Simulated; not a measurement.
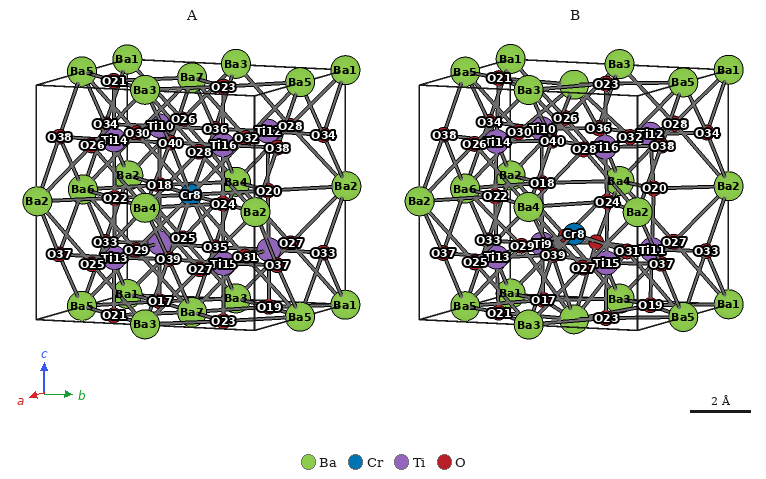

Two geometries of a defect cell of composition Ba₇CrTi₈O₂₄ (cell charge −1), drawn at one scale. One is the start of a relaxation, the other its converged end. The picture is a ball-and-stick view of the cell of the calculation (origin shifted), seen slightly off an axis.

Computed with an electronic-structure code, DFT, PBEsol, PAW, plane waves. Settings: plane-wave cutoff 420 eV; k-point mesh 1 × 1 × 1; mesh shifted by (0.25, 0.25, 0.25); collinear spin; atoms relaxed in a fixed cell; force threshold 0.03 eV/Å; at most 80 steps.

**Which of the two is the end point?**

Structure B is the relaxed one. Over 14 accepted moves (16 points after the start) the energy falls by 1.585 eV per cell of the calculation. Largest force component: 1.3 eV/Å at the start, 0.018 eV/Å at the end. The line search rejected the trial steps at points 1, 14 of the run. The atom that moves furthest is Cr8 (1.33 Å along −c). Largest moves by element: Cr 1.33 Å, Ba 0.25 Å, O 0.19 Å, Ti 0.15 Å. The cell stays as it was. Some distances before and after: Cr8–O40 2.807 → 3.953 Å, Cr8–O30 2.794 → 3.926 Å, Cr8–O36 2.828 → 3.925 Å, Cr8–O32 2.862 → 3.954 Å. Among the angles between lasting bonds that change: O38–Ti16–O40 179.9° → 169.0°, O28–Ti16–O32 179.4° → 169.0°, Ba7–O17–Ti9 90.3° → 100.6°.

Limits of the set-up: the periodic images lie only 7.9 Å apart, so the values are limited by the cell's size; the cell is charged, on a uniform background, and energies carry no finite-size correction.

Cost: a run of the PBEsol relaxation behind this (40 atoms in its input) took 2.3 min of wall time on 7 threads of Arm Neoverse V2. Launch command: `dft run in.yaml --threads 7 --pin off --max-ram 13300MiB --runs-dir r --events-out ev --progress --plain`. The host was shared, so the time is rough. The program was a development build.
